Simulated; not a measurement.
**Band gap of SnI2 (1T monolayer) from density functionals to GW**

Aim: the gap of SnI2 (1T monolayer) at several levels of theory on one structure, with the time that each takes.

Program: an electronic-structure code. Level of theory: density functionals, hybrids and G0W0, plane waves, PAW. Results are calculated unless marked as measured.

## Step 1: Starting point

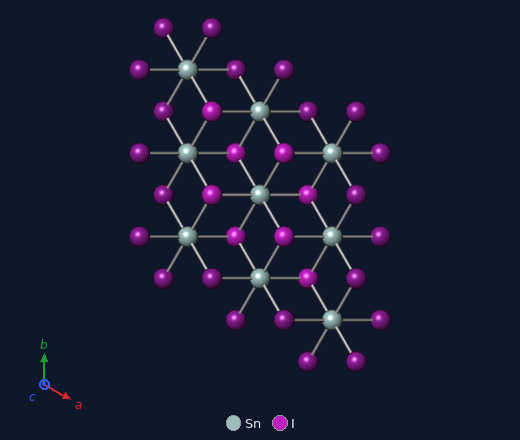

The starting structure, seen from above (tin teal, iodine pink). 2×2×1 cells are drawn. Some periodic images of atoms are drawn too.

The cell holds 3 atoms: 1 Sn and 2 I. Its edges and angles: a = 4.575 Å, b = 4.575 Å, c = 30.600 Å, α = 90.0°, β = 90.0°, γ = 120.0°. Vacuum lies along c.

Coordinates:

```cif
data_structure
_symmetry_space_group_name_H-M 'P 1'
_symmetry_Int_Tables_number 1
_cell_length_a 4.5752
_cell_length_b 4.5752
_cell_length_c 30.6000
_cell_angle_alpha 90.000
_cell_angle_beta 90.000
_cell_angle_gamma 120.000
_cell_volume 554.72
loop_
_atom_site_label
_atom_site_type_symbol
_atom_site_fract_x
_atom_site_fract_y
_atom_site_fract_z
_atom_site_occupancy
Sn1 Sn 0.00000 0.00000 0.50000 1
I2 I 0.33333 0.66667 0.56032 1
I3 I 0.66667 0.33333 0.43968 1
```

The structure was relaxed with PBE. The runs that relaxed it are not among those shown. Spin-orbit coupling is left out unless a step names it. The default PAW set here is soft_2. Its files were made with PBE. The Coulomb interaction is cut off across the vacuum.

## Step 2: PBE on the 6×6×1 mesh

The cheap functional maps the bands first; the places of the edges decide which points the dearer methods must see.

This step: DFT, PBE, plane waves, PAW.

Contents of input.yaml:

```yaml
crystal:
  lattice:
    - [4.575192308, 0.0, 0.0]
    - [-2.287596154, 3.962232766, 0.0]
    - [0.0, 0.0, 30.6]
  atoms:
    - { symbol: Sn, position: [0.0, 0.0, 0.5] }
    - { symbol: I, position: [0.3333333333, 0.6666666667, 0.5603230293] }
    - { symbol: I, position: [0.6666666667, 0.3333333333, 0.4396769707] }
  periodic: [true, true, false]
kpoints:
  mp_grid: { grid: [6, 6, 1] }
  band_path:
    path:
      - [0, 0, 0]
      - [0.5, 0, 0]
      - [0.3333333333333, 0.3333333333333, 0]
      - [0, 0, 0]
    npoints: 10
hamiltonian:
  xc: pbe
scf:
  occupations: { method: fermi_dirac, width: 0.02 }
  n_extra_bands: 5
output:
  eigenvalues: true
  forces: true
  stress: true
  write_density: true
  write_potential: true
  elf: true
  volumetric_format: npy
```

Started as:

```
dft run input.yaml --threads 3 --pin off --max-ram 92160MiB --backend cuda --events-out ev --progress --plain --runs-dir out --devices 1 --max-vram 13GiB
```

Numbers of over 12 decimals in the logs are rounded to 6 here.

Output:

```text
scf.n_extra_bands = 5 over 24 filled bands (N_el = 48.0): the run solves 29 bands
GPUs: using 1 of 1 available (devices: 1).
Engine: dft, x86_64-unknown-linux-gnu
Pseudopotentials: kind: paw
Pseudopotential: Sn, paw, valence charge 14, recommended cutoff 420 eV (normal), Sn.paw
Pseudopotential: I, paw, valence charge 17, recommended cutoff 420 eV (normal), I.paw
Functional definition: PBE
  parameter kappa = 0.804
  parameter beta = 0.066725
  exchange = pbe_x(kappa = kappa, mu = beta*pi^2/3)
  correlation = pbe_c(beta = beta)
device memory: the entry about to start is reckoned to put 5.9 GiB on a device that reports 51.1 GiB free (of which the cap on the GPU budget leaves the run 13.0 GiB)
GPU FFT provider: cuFFT
GPU libraries: cuBLAS 13.8.2, cuFFT 12.4.0, cuSOLVER 12.3.4
Crystal: 3 atoms, lattice volume = 554.716 Å³
Basis set: ecut = 420 eV, 10873 PW (Γ), exchange–correlation on 64×64×432 points (8 copies of the dense FFT grid, shifted against one another)
Bands: 29, of which v1, the nominal top of the filled ones, is band 24 counted from 1 (23 counted from 0)
Symmetry: 12 space group operations
Space group: P-3m1 (ITA 164), of the structure as read, at distance tolerance 8.2e-5 Å
k-points: 7 of 36
Non-local potential: Sn, projectors of the file, l = 0: 2, l = 1: 2, l = 2: 2, l = 3: 2
Non-local potential: I, projectors of the file, l = 0: 2, l = 1: 2, l = 2: 2, l = 3: 2
PAW form: soft (Blöchl's): semilocal exchange-correlation on the pseudo side does not see the compensation charge
PAW one-centre angular grid: Sn, 590 points (default); XC on 64 Gauss nodes
PAW one-centre angular grid: I, 590 points (default); XC on 64 Gauss nodes
Initial density: superposition of atomic densities (neutral atoms: chi_scale 0, normalization atom), corrected by the library's trained network
Initial wavefunctions: pseudopotential atomic-orbital guess
GPU buffer pool allocated for 221184 grid points (all kernels)
GPU transforms: local potential and band sums: pruned to the plane-wave sphere, on 30×32×216
Functional: x = pbe(κ = 0.804, μ = 0.219515), c = pbe(β = 0.066725)
SCF iter   1: F=—  HF=-21051.621617 eV  |F-HF|=—  |Δ(HF+E_count)|=         —  Δρ=5.68e-4  dr2=5.98e-3  ethr=1.77e-3  ⟨swp⟩=15.6  Hψ=1382  notcnv=0
preconditioner: auto → Resta (q_TF=auto, 1.814 Å⁻¹)  ε∞=1.6  [insulator: Δε(μ)=2.051 eV  Ē_g=8.710 eV  σ=0.020 eV  W_gap=1.00  n_scr=70 (ndim 8)  ℏωp=6.7 eV  f_vac=0.757  D(μ)=0.00/eV (n_scr^D=0)  ε∞_Penn≈1.6  vacuum switching on, ρ_ref=5.5e-3 e/Å³]
SCF iter   2: F=—  HF=-21051.619159 eV  |F-HF|=—  |Δ(HF+E_count)|=   2.46e-3  Δρ=3.17e-4  dr2=4.71e-4  ethr=1.24e-5  ⟨swp⟩=4.0  Hψ=538  notcnv=0  defer=7
SCF iter   3: F=—  HF=-21051.619482 eV  |F-HF|=—  |Δ(HF+E_count)|=   3.23e-4  Δρ=1.31e-4  dr2=1.09e-4  ethr=9.82e-7  ⟨swp⟩=2.1  Hψ=311  notcnv=0  defer=7
SCF iter   4: F=—  HF=-21051.619678 eV  |F-HF|=—  |Δ(HF+E_count)|=   1.97e-4  Δρ=5.89e-5  dr2=1.95e-5  ethr=2.27e-7  ⟨swp⟩=2.0  Hψ=267  notcnv=0  defer=7
SCF iter   5: F=—  HF=-21051.620102 eV  |F-HF|=—  |Δ(HF+E_count)|=   4.24e-4  Δρ=1.35e-5  dr2=1.15e-6  ethr=4.06e-8  ⟨swp⟩=2.4  Hψ=317  notcnv=0  defer=7
SCF iter   6: F=-21051.620105 eV  HF=-21051.620105 eV  |F-HF|=1.78e-8  |Δ(HF+E_count)|=   2.84e-6  Δρ=3.06e-6  dr2=4.98e-8  ethr=2.08e-10  ⟨swp⟩=21.6  Hψ=2110  notcnv=0
SCF 1 converged in 6 iterations: F = -21051.620105 eV  dr2 = 4.98e-8
[...]
device memory: the entry about to start is reckoned to put 4.0 GiB on a device that reports 51.3 GiB free (of which the cap on the GPU budget leaves the run 13.0 GiB)
NSCF: frozen V_eff on 31 k-points
WARN: The output density's exchange-correlation potential varies sharply where the density is thin. Do not read a vacuum level from v_tot or v_xc, or from such a field of the output density. On a cell that repeats whose density bears no net charge and no dipole along the vacuum's axis use v_es (v_loc + v_h of the components); under efield.dipole_correction with no amplitude use v_es + v_field, which holds any externa [...]
SCF converged after 6 iterations
Free energy (F): -21051.620105 eV
Harris-Foulkes:  -21051.620105 eV  (|F-HF|=1.78e-8)
Internal energy: -21051.620105 eV  (E = F + TS)
E sigma→0 (E₀):  -21051.620105 eV
Fermi energy:    -4.971321 eV
--- Per-component energies (eV) ---
  E_band       = -1453.599717
  E_kinetic    = 560.193157
  E_local      = -71560.082703  (includes V_loc(G=0)·N_el)
  E_nonlocal   = -215.227219
  E_hartree    = 35646.388261
  E_xc         = -638.488407
  E_vxc        = -352.173917  (∫ρ·V_xc dr)
  E_paw        = -13763.143276  (= ΣΔE_a)
  E_vpaw       = -1179.091550  (= ΣTr[D̂ρ^β])
  E_aug_tail   = -0.000015  (compensation charges beyond the density's cutoff)
  E_ewald      = 28918.740098
  E_smearing   = -0.000000  (= −TS)
  E_closure    = 0.000000  (closes the sum)
  Σ components = -21051.620105   (vs F -21051.620105, Δ=0.00e0)
--- Forces (eV/Å), atoms counted from 1 ---
  atom   1  Sn    -0.00000000    -0.00000000     0.00000000
  atom   2  I      0.00000000    -0.00000000    -0.00159847
  atom   3  I     -0.00000000     0.00000000     0.00159847
  max |Σ_I F_I| component: 4.63e-18 eV/Å
--- 2D stress c σ (N/m, compression-positive) ---
        0.014229       0.000000       0.000000
        0.000000       0.014229       0.000000
        0.000000       0.000000       0.000000
  P = ½ c Tr σ = 0.0142 N/m
--- Band table (eV; the first three rows and the last of 7) ---
  k-point 0: bands = [... 20 lower, -7.1557, -6.9796, -6.9796, -6.3963, -3.9579, -3.0904, -3.0904, -0.6013, ... 1 higher]
  k-point 1: bands = [... 20 lower, -7.4840, -7.2937, -6.9292, -6.0363, -3.4745, -2.9086, -2.8474, -0.3445, ... 1 higher]
  k-point 2: bands = [... 20 lower, -7.8857, -7.2264, -7.0178, -6.3370, -3.2228, -2.5091, -2.2480, -0.5202, ... 1 higher]
  k-point 6: bands = [... 20 lower, -8.5322, -7.2836, -7.2836, -6.1171, -2.4821, -2.4821, -1.9947, 0.7854, ... 1 higher]
```

It took 7.3 s on 1 × NVIDIA H100 80GB HBM3 (shared by 6 runs) with 3 threads of AMD EPYC 7R13 (Zen 3), shared host; peak memory 1.2 GiB; 8.4 s of CPU time.

Reading the cycles: dr2 is the Hartree energy of the density residual (eV), the measure of convergence; HF is the Harris–Foulkes estimate of the energy, which meets the free energy F at convergence.

This step gave:

| Property | Result |
| --- | --- |
| filled bands | 24 |
| gap | 2.046 eV |
| valence top at | k = (0.133, 0.133, 0.000) |
| conduction bottom at | Γ |
| least direct gap | 2.433 eV |
| cell height | 30.60 Å |
| thickness between outer atoms | 3.692 Å |
| ionisation potential (top face) | 6.004 eV |
| electron affinity (top face) | 3.958 eV |

The gap is indirect, with the least direct gap 0.39 eV higher.

## Step 3: PBE+SOC on the 6×6×1 mesh

The many-body steps leave out spin-orbit coupling, so its effect is taken from a two-component run, with twice the bands.

This step: DFT, PBE with spin-orbit coupling, plane waves, PAW.

Changes to input.yaml since step 2:

```diff
@@ -22,4 +22,7 @@
 scf:
-  occupations: { method: fermi_dirac, width: 0.02 }
-  n_extra_bands: 5
+  occupations: { method: fixed }
+  n_extra_bands: 10
+magnetization:
+  noncollinear: true
+  spin_orbit: true
 output:
@@ -28,5 +31 @@
   stress: true
-  write_density: true
-  write_potential: true
-  elf: true
-  volumetric_format: npy
```

Output:

```text
[...]
GPUs: using 1 of 1 available (devices: 1).
[...]
non-collinear run that drives no moment, with spin-orbit: no starting moment large enough to seed its density (crystal.atoms[].spin), no starting occupations that ask for one, no magnetisation constraint and no magnetic field, so the semilocal B_xc is pinned to zero
[...]
GPU FFT provider: cuFFT
GPU libraries: cuBLAS 13.8.2, cuFFT 12.4.0, cuSOLVER 12.3.4
Crystal: 3 atoms, lattice volume = 554.716 Å³
Basis set: ecut = 420 eV, 10873 PW (Γ), exchange–correlation on 64×64×432 points (8 copies of the dense FFT grid, shifted against one another)
Bands: 58, of which v1, the nominal top of the filled ones, is band 48 counted from 1 (47 counted from 0)
Symmetry: 12 space group operations + 12 with time reversal
[...]
k-points: 7 of 36
[...]
Fermi energy:    -5.933829 eV
[...]
--- Forces (eV/Å), atoms counted from 1 ---
  atom   1  Sn    -0.00000000     0.00000000     0.00000000
  atom   2  I     -0.00000000    -0.00000000     0.01614223
  atom   3  I     -0.00000000     0.00000000    -0.01614223
  max |Σ_I F_I| component: 3.47e-18 eV/Å
--- 2D stress c σ (N/m, compression-positive) ---
        0.036325       0.000000       0.000000
        0.000000       0.036325       0.000000
        0.000000       0.000000       0.000000
  P = ½ c Tr σ = 0.0363 N/m
--- Band table (eV; the first three rows and the last of 7) ---
  k-point 0: bands = [... 44 lower, -6.6432, -6.6432, -6.2344, -6.2344, -4.0320, -4.0320, -3.2291, -3.2291, ... 6 higher]
  k-point 1: bands = [... 44 lower, -6.7836, -6.7836, -5.9338, -5.9338, -3.5483, -3.5483, -2.9136, -2.9136, ... 6 higher]
  k-point 2: bands = [... 44 lower, -6.8048, -6.8048, -6.2110, -6.2110, -3.2726, -3.2726, -2.4611, -2.4611, ... 6 higher]
  k-point 6: bands = [... 44 lower, -7.1776, -7.1776, -6.0544, -6.0544, -2.5591, -2.5591, -2.3922, -2.3922, ... 6 higher]
[key lines of the parts left out:]
SCF converged after 8 iterations
Magnetization: |M| = 0.0000 μB,  M = (+0.0000, +0.0000, +0.0000) μB
Free energy (F): -21059.840143 eV
```

The job ended after 12 s (1 × NVIDIA H100 80GB HBM3 (shared by 6 runs) with 3 threads; peak memory 1.8 GiB; 17 s of CPU time).

Numbers from this step:

| Quantity | Value |
| --- | --- |
| filled bands | 48 |
| gap | 1.889 eV |
| valence top at | k = (0.100, 0.100, 0.000) |
| conduction bottom at | Γ |
| least direct gap | 2.202 eV |
| cell height | 30.60 Å |
| thickness between outer atoms | 3.692 Å |
| ionisation potential (top face) | 5.921 eV |
| electron affinity (top face) | 4.032 eV |

The gap stands −0.16 eV against PBE.

## Step 4: r2SCAN on the 6×6×1 mesh

The meta-GGA depends on the orbitals through the kinetic-energy density, which usually opens the gap somewhat.

This step: DFT, r2SCAN, plane waves, PAW.

Changes to input.yaml since step 3:

```diff
@@ -14,15 +14,13 @@
     path:
-      - [0, 0, 0]
-      - [0.5, 0, 0]
-      - [0.3333333333333, 0.3333333333333, 0]
-      - [0, 0, 0]
-    npoints: 10
+      - [0.0, 0.0, 0.0]
+      - [0.5, 0.0, 0.0]
+      - [0.3333333333, 0.3333333333, 0.0]
+      - [0.1333333333, 0.1333333333, 0.0]
+      - [0.05, 0.0, 0.0]
+    npoints: 1
 hamiltonian:
-  xc: pbe
+  xc: r2scan
 scf:
   occupations: { method: fixed }
-  n_extra_bands: 10
-magnetization:
-  noncollinear: true
-  spin_orbit: true
+  n_extra_bands: 5
 output:
@@ -31 +29,5 @@
   stress: true
+  write_density: true
+  write_potential: true
+  elf: true
+  volumetric_format: npy
```

Output:

```text
[...]
GPUs: using 1 of 1 available (devices: 1).
[...]
GPU FFT provider: cuFFT
GPU libraries: cuBLAS 13.8.2, cuFFT 12.4.0, cuSOLVER 12.3.4
Crystal: 3 atoms, lattice volume = 554.716 Å³
Basis set: ecut = 500 eV, 14145 PW (Γ), exchange–correlation on 144×144×900 points (64 copies of the dense FFT grid, shifted against one another)
[...]
k-point 0: bands = [... 20 lower, -7.5094, -7.3261, -7.3261, -6.5794, -3.8513, -3.0844, -3.0844, -0.1628, ... 1 higher]
  k-point 1: bands = [... 20 lower, -7.8403, -7.6423, -7.2759, -6.2415, -3.3899, -2.8400, -2.8331, 0.0687, ... 1 higher]
  k-point 2: bands = [... 20 lower, -8.2494, -7.5750, -7.3649, -6.5457, -3.1252, -2.4769, -2.1640, -0.3284, ... 1 higher]
  k-point 6: bands = [... 20 lower, -8.8988, -7.6337, -7.6337, -6.3246, -2.3882, -2.3882, -1.9254, 1.0992, ... 1 higher]
[key lines of the parts left out:]
SCF converged after 7 iterations
Free energy (F): -21096.231582 eV
Fermi energy:    -6.241504 eV
P = ½ c Tr σ = -0.3610 N/m
```

Run time: 14 s. Hardware: 1 × NVIDIA H100 80GB HBM3 (shared by 6 runs) with 3 threads; peak memory 1.8 GiB; 13 s of CPU time.

This step gave:

| Quantity | Value |
| --- | --- |
| gap | 2.360 eV |
| valence top at | k = (0.133, 0.133, 0.000) |
| conduction bottom at | Γ |
| least direct gap | 2.728 eV |
| ionisation potential (top face) | 6.211 eV |
| electron affinity (top face) | 3.851 eV |

The gap stands +0.31 eV against PBE.

## Step 5: HSE06 on the 6×6×1 mesh

The screened hybrid is the usual rung above semilocal functionals: a quarter of exact exchange, cut off beyond a few ångström.

This step: DFT, HSE06, plane waves, PAW.

Changes to input.yaml since step 4:

```diff
@@ -21,3 +21,3 @@
 hamiltonian:
-  xc: r2scan
+  xc: hse06
 scf:
@@ -25,9 +25,4 @@
   n_extra_bands: 5
+  convergence: { dr2_threshold: 1.0e-10 }
 output:
   eigenvalues: true
-  forces: true
-  stress: true
-  write_density: true
-  write_potential: true
-  elf: true
-  volumetric_format: npy
```

Output:

```text
[...]
GPUs: using 1 of 1 available (devices: 1).
[...]
davidson cushion auto → on  (no smearing: the cushion is to keep the highest requested band from converging to the state above it; pin scf.eigensolver.cushion to override)
[...]
GPU FFT provider: cuFFT
GPU libraries: cuBLAS 13.8.2, cuFFT 12.4.0, cuSOLVER 12.3.4
Crystal: 3 atoms, lattice volume = 554.716 Å³
Basis set: ecut = 420 eV, 10873 PW (Γ)
[...]
k-point 0: bands = [... 20 lower, -7.8689, -7.6942, -7.6942, -6.8873, -3.8011, -2.9252, -2.9252, -0.4654, ... 1 higher]
  k-point 1: bands = [... 20 lower, -8.2228, -8.0155, -7.6370, -6.5348, -3.3059, -2.7190, -2.6647, -0.2062, ... 1 higher]
  k-point 2: bands = [... 20 lower, -8.6572, -7.9479, -7.7322, -6.8556, -3.0426, -2.3013, -2.0147, -0.3206, ... 1 higher]
  k-point 6: bands = [... 20 lower, -9.3502, -8.0129, -8.0129, -6.6277, -2.2606, -2.2606, -1.7346, 1.0412, ... 1 higher]
  the weakly bound empty levels are not read free of the cell's end (exact_exchange)
[key lines of the parts left out:]
Free energy (F): -21064.994081 eV
Fermi energy:    -6.534816 eV
```

It took 37 s on 1 × NVIDIA H100 80GB HBM3 (shared by 6 runs) with 3 threads; peak memory 1.9 GiB; 47 s of CPU time.

Numbers from this step:

* gap: 2.703 eV
* valence top at: k = (0.133, 0.133, 0.000)
* conduction bottom at: Γ
* least direct gap: 3.086 eV
* ionisation potential (top face): 6.504 eV
* electron affinity (top face): 3.801 eV

The gap stands +0.66 eV against PBE.

## Step 6: PBE0 on the 6×6×1 mesh

PBE0 differs from HSE06 by long-range exchange, so the pair shows what that tail is worth.

This step: DFT, PBE0, plane waves, PAW.

Changes to input.yaml since step 5:

```diff
@@ -21,3 +21,3 @@
 hamiltonian:
-  xc: hse06
+  xc: pbe0
 scf:
@@ -25,3 +25,2 @@
   n_extra_bands: 5
-  convergence: { dr2_threshold: 1.0e-10 }
 output:
```

Output:

```text
[...]
GPUs: using 1 of 1 available (devices: 1).
[...]
GPU FFT provider: cuFFT
GPU libraries: cuBLAS 13.8.2, cuFFT 12.4.0, cuSOLVER 12.3.4
Crystal: 3 atoms, lattice volume = 554.716 Å³
Basis set: ecut = 420 eV, 10873 PW (Γ)
Bands: 29, of which v1, the nominal top of the filled ones, is band 24 counted from 1 (23 counted from 0)
Symmetry: 12 space group operations
[...]
k-points: 7 of 36
[...]
k-point 0: bands = [... 20 lower, -8.2462, -8.0512, -8.0512, -7.2352, -3.4928, -2.6005, -2.6005, -0.2360, ... 1 higher]
  k-point 1: bands = [... 20 lower, -8.6047, -8.3941, -7.9973, -6.8769, -2.9881, -2.3879, -2.3340, 0.0282, ... 1 higher]
  k-point 2: bands = [... 20 lower, -9.0504, -8.3224, -8.0946, -7.2139, -2.7176, -1.9614, -1.6689, 0.0119, ... 1 higher]
  k-point 6: bands = [... 20 lower, -9.7604, -8.3869, -8.3869, -6.9810, -1.9181, -1.9181, -1.3833, 1.3884, ... 1 higher]
  the weakly bound empty levels are not read free of the cell's end (exact_exchange)
[key lines of the parts left out:]
Free energy (F): -21062.452686 eV
Fermi energy:    -6.876888 eV
```

It took 33 s on 1 × NVIDIA H100 80GB HBM3 (shared by 6 runs) with 3 threads; peak memory 1.9 GiB.

Numbers from this step:

| Quantity | Value |
| --- | --- |
| gap | 3.354 eV |
| valence top at | k = (0.133, 0.133, 0.000) |
| conduction bottom at | Γ |
| least direct gap | 3.742 eV |
| ionisation potential (top face) | 6.847 eV |
| electron affinity (top face) | 3.493 eV |

The gap stands +1.31 eV against PBE.

[end of part 1 of 2]

[Paths, hosts, dates, memory and timing lines, banners, echoed tables and standing remarks are left out of the program output.]

[Logs are printed without paths, hosts, clocks, repeated set-up lines and the standing remarks that a program may print on its own settings, such as how far it seeks lower states.]

[Runs of the session that timed out or met a known fault of the program may be left out.]

[Cells called generated may have been cut or substituted from an entry of the Crystallography Open Database or the Materials Project.]

[Hosts, paths, dates, database ids (printed as entryN), source tags and the programs' standing remarks are cut or masked in the printed files.]
